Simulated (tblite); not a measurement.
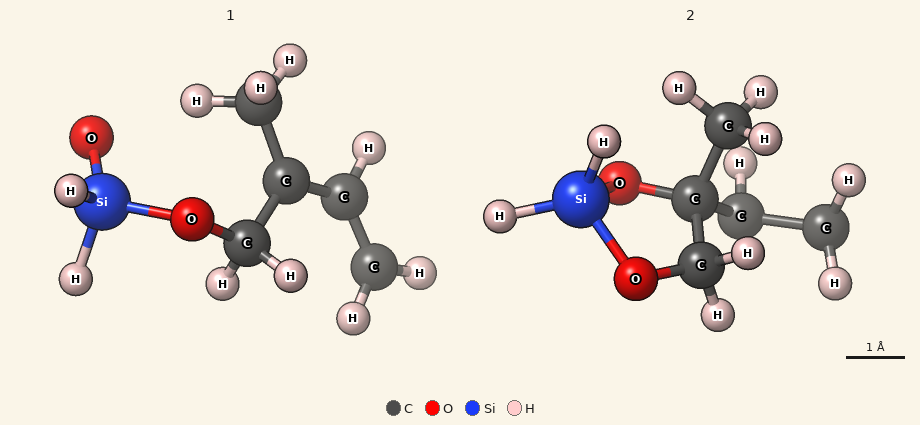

Two geometries of C5H10O2Si (charge −1, multiplicity 2), drawn at one scale. One is the start of a relaxation, the other its converged end. Style: ball-and-stick. Shown at a tilt.

The calculation used tblite 0.8.0, GFN2-xTB geometry optimisation, gas phase. 

Which one is relaxed?

Structure 1 is the relaxed one. The atom that moves furthest after the best rigid fit is an H atom (2.22 Å). Largest moves by element: H 2.22 Å, O 1.55 Å, C 1.30 Å, Si 0.34 Å. Among the contacts that change: C–O 1.380 → 3.497 Å, C–Si 2.371 → 3.438 Å, O–Si 1.729 → 1.541 Å, C–C 1.539 → 1.369 Å. Bonds break, among them: C–O (1.38 → 3.50 Å). Bond angles that change, for instance: O–Si–O 95.4° → 117.0°, C–O–Si 102.9° → 120.6°, C–C–C 109.9° → 127.2°. Among other motions, groups turn about C–O by about 95°, O–Si by about 95°. Over 227 geometry steps the energy falls by 4.036 eV. Cost: 1.4 s on 1 thread of Arm Neoverse V2, with other jobs on the host.
